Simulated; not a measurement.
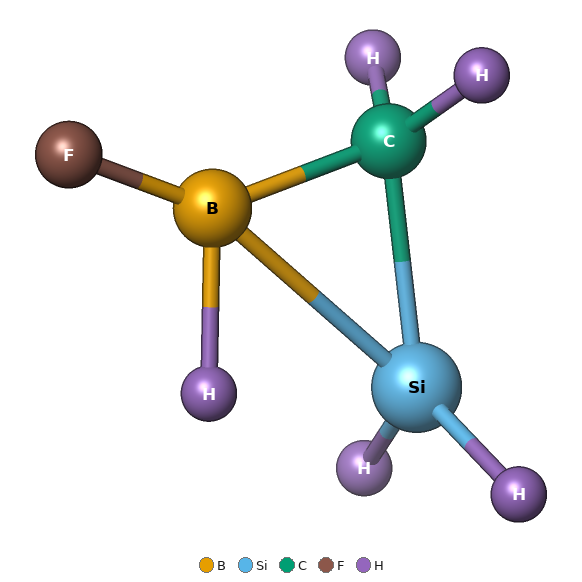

Charge +1, singlet. Computed geometry: PBE0-D4/def2-TZVP optimisation. No frequency run is at hand to confirm it as a minimum. Properties computed with RKS PBE0-D4/def2-TZVPP.

Computed properties:

The species is CH₅BFSi⁺.
- HOMO energy (Kohn–Sham orbital): −15.05 eV
- LUMO energy (Kohn–Sham orbital): −7.39 eV
- HOMO–LUMO gap: 7.66 eV
- dispersion correction: −10.3 kJ/mol

The PBE0-D4/def2-TZVPP run behind this (9 atoms in its input) took 10 s of wall time on 2 threads of AMD EPYC 7571. The host was shared, so the time is rough. The program was a development build.
